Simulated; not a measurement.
# Where Te sits on Au(100)

Te atoms on one face of an Au(100) slab of four planes, one for every four atoms of the outermost plane. The atoms were relaxed with PBE. Deeper planes are drawn paler.

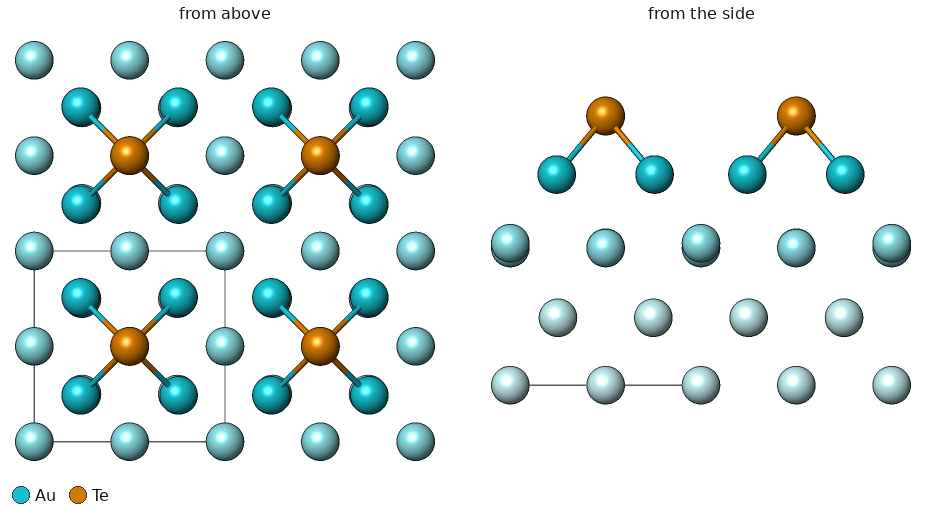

Each Te sits in a hollow between four atoms, 1.77 Å above the outermost plane of Au, with Te–Au distances of 2.74 Å. Whether another site would be lower in energy isn't told by this run.

The run (relaxation of atoms and DOS, PBE, TeAu16, 17 atoms, k-mesh 5×5×1, cutoff 420 eV) took 2.8 min on 4 threads of Arm Neoverse V1, shared host.
